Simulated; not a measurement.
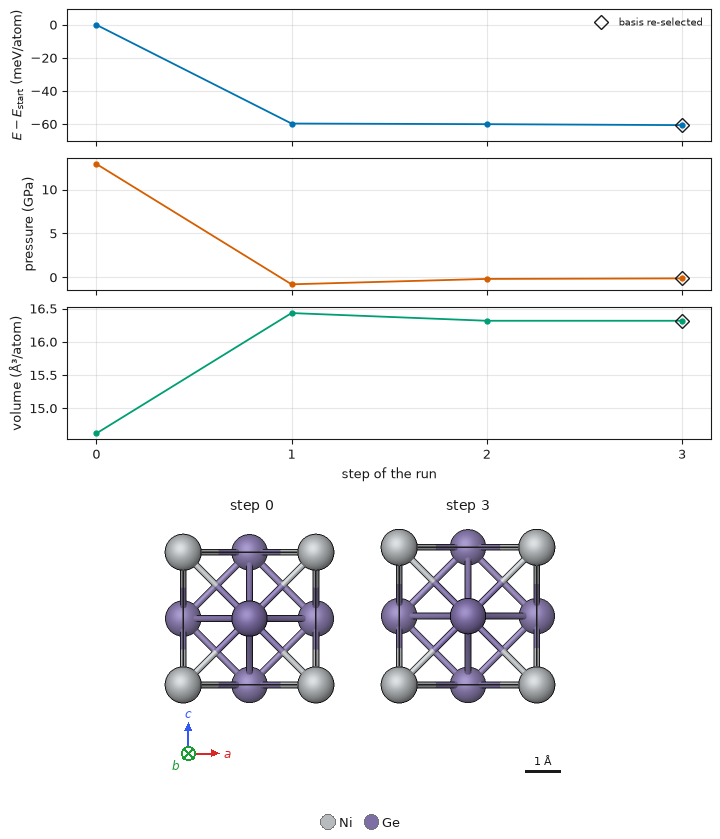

First and last geometry of a relaxation of crystalline NiGe$_{3}$ (a generated structure, set up in Pm-3m) (coarse preliminary run), with the history of the run. A ball-and-stick model of the cell of the calculation, seen along the b axis.

Level of theory: DFT PBE, scalar-relativistic, plane waves, PAW.

The input:
```yaml
crystal:
  lattice:
    - [3.88173292, 0.0, 0.0]
    - [0.0, 3.88173292, 0.0]
    - [0.0, 0.0, 3.88173292]
  atoms:
    - { symbol: Ni, position: [0.0, 0.0, 0.0], spin: 2.0 }
    - { symbol: Ge, position: [0.0, 0.5, 0.5] }
    - { symbol: Ge, position: [0.5, 0.0, 0.5] }
    - { symbol: Ge, position: [0.5, 0.5, 0.0] }
basis:
  ecutwfc: 420
kpoints:
  mp_grid: { grid: [4, 4, 4] }
hamiltonian:
  xc: pbe
scf:
  occupations: { method: gaussian, width: 0.1 }
  lower_state_search: "off"
output:
  forces: true
  stress: true
  eigenvalues: true
  populations: true
magnetization:
  spin_polarized: true
relax:
  adjacent_minimum: "off"
  f_tol: 0.04
  max_steps: 70
  cell: { stress_tol: 0.4 }
```

Launched with:
```bash
dft run input.yaml --threads 1 --pin off --max-ram 2560MiB --backend cpu --events-out ev --progress --plain --runs-dir out
```

Did the run converge, and what did it change?

Answer. It converged. The atoms keep their places relative to the cell (all moves are under 0.005 Å). Cell: a = b = c 3.882 → 4.026 Å (+3.7 %). Volume +11.6 %. Some distances before and after: Ni1–Ge2 2.745 → 2.847 Å, Ge2–Ge3 2.745 → 2.847 Å. The space group stays Pm-3m (No. 221). Over 2 accepted moves (3 points after the start) the energy falls by 60.6 meV per atom. All forces vanish by symmetry, so only the cell relaxes. The pressure goes from 12.92 to −0.11 GPa. At 1 point the geometry stayed and the basis and grid were re-selected for the new cell (energy shift of 0.6 meV per atom at most each time).

Limits of the set-up: the k-point mesh may be coarse for a cell with partly filled bands.

Run time: the PBE cell relaxation behind this (4 atoms in its input) needed 17 s of wall time on one thread of Arm Neoverse V1, with a peak memory of 0.35 GiB. The host was shared with other jobs. The program was a development build.
